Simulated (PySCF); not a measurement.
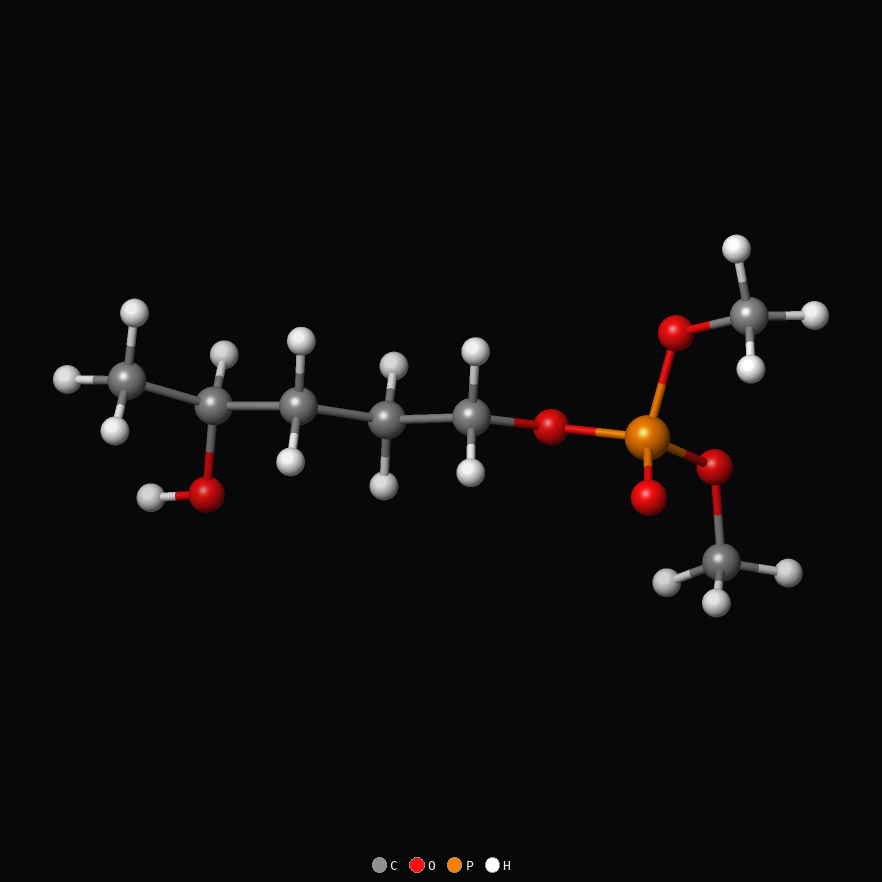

Computed geometry: GFN2-xTB optimisation. No frequency run is at hand to confirm it as a minimum. Method: KT3/pcSseg-1, gas phase (PySCF 2.14.0).

What does the calculation give?

The species is C7H17O5P (`COP(=O)(OC)OCCC[C@H](C)O`).
- dipole moment: 2.10 D
- HOMO energy (Kohn–Sham orbital): −6.35 eV
- LUMO energy (Kohn–Sham orbital): 0.15 eV
- HOMO–LUMO gap: 6.50 eV

The geometry is semi-empirical. Around P such bond lengths and angles can be off by a tenth of an ångström or more and by several degrees, and values that hang on the shape move with them.

Timing: the KT3/pcSseg-1 NMR shielding run behind this (30 atoms in its input) took 18 s on one thread of Arm Neoverse V2, with a peak memory of 0.52 GiB. The host was shared, so the time is rough.
